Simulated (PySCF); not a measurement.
## A study: C8H7Si, doublet, SMILES `C#Cc1ccc([SiH2])cc1`

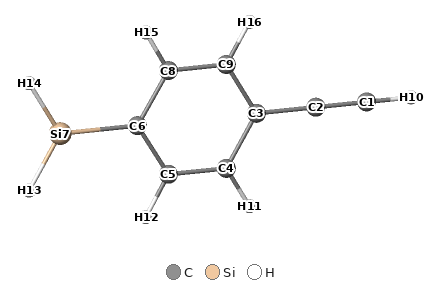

The molecule, with its atoms numbered as below. No frequency check shows the geometry to be a minimum.

Coordinates in Å:

```
C1      -4.1204   -0.0000    0.0000
C2      -2.9180    0.0002    0.0000
C3      -1.5085   -0.0002    0.0000
C4      -0.7958    1.2066    0.0000
C5       0.5762    1.2043    0.0000
C6       1.3091   -0.0001    0.0000
Si7      3.1388    0.0001    0.0000
C8       0.5761   -1.2044    0.0000
C9      -0.7958   -1.2067    0.0000
H10     -5.1693    0.0001    0.0000
H11     -1.3421    2.1396    0.0000
H12      1.1108    2.1446    0.0000
H13      3.8759    1.2469    0.0000
H14      3.8758   -1.2471    0.0000
H15      1.1107   -2.1447    0.0000
H16     -1.3421   -2.1396    0.0000
```

### 1. Bonding charge

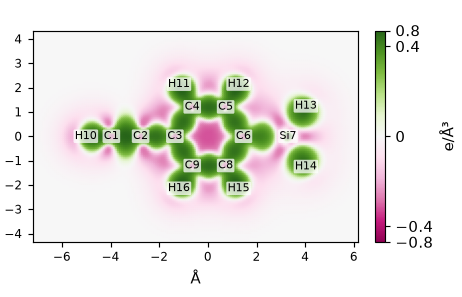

Deformation density (molecule less spherical, spin-averaged free atoms) in the molecular plane; colour scale in e/Å³, logarithmic beyond ±0.1; green: gain, pink: loss.

PySCF calculation, ωB97X/6-311G**, gas phase; geometry: GFN2-xTB. The stability of the open-shell solution wasn't checked. GFN2-xTB doesn't know the spin state, so this open-shell geometry is rough.

Q: How much density has each bond in this plane gained at its critical point, relative to the free atoms?

A: The five largest and four smallest: C1–H10: +0.79 e/Å³ at the bond critical point (bond length 1.05 Å, Mayer order 1.0). C1–C2: +0.79 e/Å³ at the bond critical point (bond length 1.20 Å, Mayer order 2.7). C4–H11 and C9–H16: +0.76 e/Å³ at the bond critical point (bond length 1.08 Å, Mayer order 1.0). C5–H12 and C8–H15: +0.75 e/Å³ at the bond critical point (bond length 1.08 Å, Mayer order 1.0). C4–C5 and C8–C9: +0.66 e/Å³ at the bond critical point (bond length 1.37 Å, Mayer order 1.5). C6–C8 and C5–C6: +0.59 e/Å³ at the bond critical point (bond length 1.41 Å, Mayer order 1.3). C2–C3: +0.56 e/Å³ at the bond critical point (bond length 1.41 Å, Mayer order 1.1). Si7–H13 and Si7–H14: +0.22 e/Å³ at the bond critical point (bond length 1.45 Å, Mayer order 1.0). C6–Si7: +0.20 e/Å³ at the bond critical point (bond length 1.83 Å, Mayer order 1.0). In all, 4.1 electrons gather in the regions of gain relative to the promolecule.

Q: Where do the Hirshfeld charges lie?

A: The highest Hirshfeld charge is on Si7 (+0.24 e), the lowest on C1 (−0.12 e).

### 2. Local ionisation energy

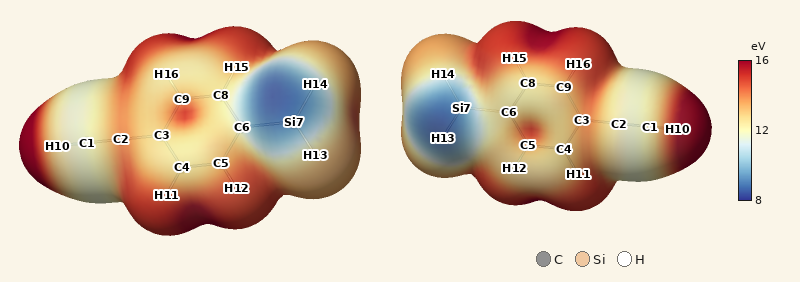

Average local ionisation energy on the surface of electron density 0.001 a.u. (back view left, front view right).

Q: Where are the most loosely bound electrons on this surface?

A: The lowest value is 8.5 eV, off the molecular plane, over Si7 (2.4 Å), and at like points elsewhere. Further minima include 11.6 eV, off the molecular plane, over C1 (2.1 Å), and at like points elsewhere; 12.2 eV, off the C4–C5 bond (2.1 to 2.2 Å from its atoms), and at like points elsewhere. For comparison, the highest occupied orbital lies at −6.9 eV.

Q: What volume does the surface enclose, and what is the dipole moment?

A: About 189 Å³; the dipole moment is 0.3 D.

### 3. Spin density

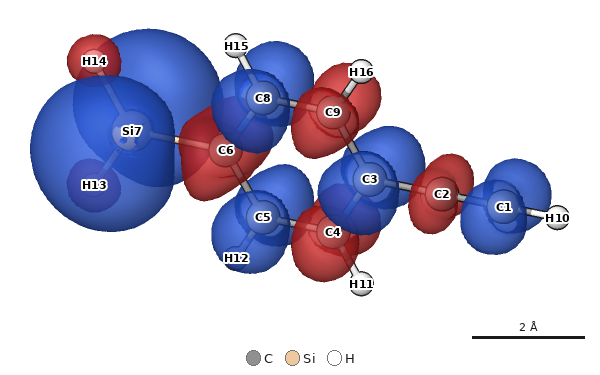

Spin density ρα − ρβ at ±0.01 e/Å³ (blue: excess α, red: excess β).

Q: Give the atomic spin populations that go with this picture.

A: Hirshfeld spin populations: Si7 +0.73, C3 +0.09, C5 and C8 +0.09 and C1 +0.06. Spin polarisation leaves negative spin on C4 and C9 (−0.04) and C6 (−0.04). ⟨S²⟩ = 0.79, against 0.75 for a pure state. The picture also shows regions of β spin from spin polarisation; the Hirshfeld sums, whose atoms overlap, net them against the α spin of neighbours.

### 4. In an electric field

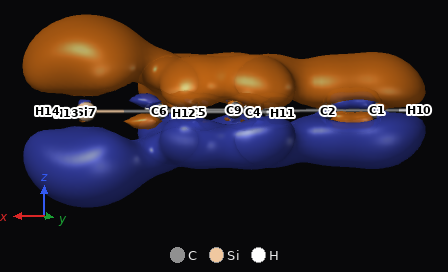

Change of the electron density in a uniform field of 0.21 V/Å, surfaces at ±0.0006 e/Å³ (orange: gain, blue: loss).

Computed with PySCF, B3LYP/6-31G*, geometry: GFN2-xTB. A basis without diffuse functions makes polarisabilities too small. The stability of the open-shell solution wasn't checked. GFN2-xTB doesn't know the spin state, so this open-shell geometry is rough.

Q: Along which Cartesian direction does the field point?

A: Along −z: electrons gather on the +z side, against the field.

Q: What dipole is induced, and what polarisability does it imply?

A: The induced dipole is 0.50 D (along the field); α along this axis, from the fields in both directions, is 50 bohr³ (7.4 Å³).

Q: Which atoms gain and lose the most charge?

A: Hardly any: no atom's Hirshfeld charge changes by as much as 0.002 e. The density shifts from one side of each atom to the other; 0.052 electrons are displaced in all.

Two timed runs behind this (inputs of 16 atoms) needed 3.2 min of wall time each, on one thread of Intel Xeon at 2.5 GHz (Skylake/Cascade Lake). The hosts were shared, so the times are rough.
